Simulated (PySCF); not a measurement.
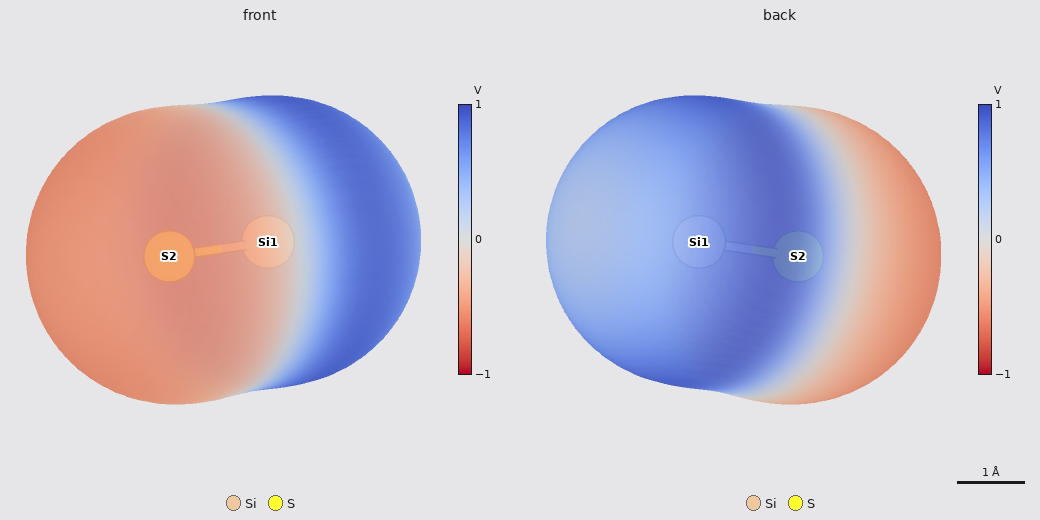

Figure. SiS. The molecular electrostatic potential painted on the density surface at 0.001 e/bohr³, seen from the front and from behind; the colour scale runs from red (negative) to blue (positive).

The calculation used PBE0/6-31G(d,p), non-relativistic, at a bond length of 1.946 Å in PySCF 2.14.0.

```yaml
atoms:
  - { symbol: Si, position_ang: [0.0000, 0.0000, -1.0378] }
  - { symbol: S, position_ang: [0.0000, 0.0000, 0.9082] }
```

Describe the electrostatic potential map.

The most negative region (about −0.5 V) lies over S2, the most positive (about +0.9 V) over Si1.
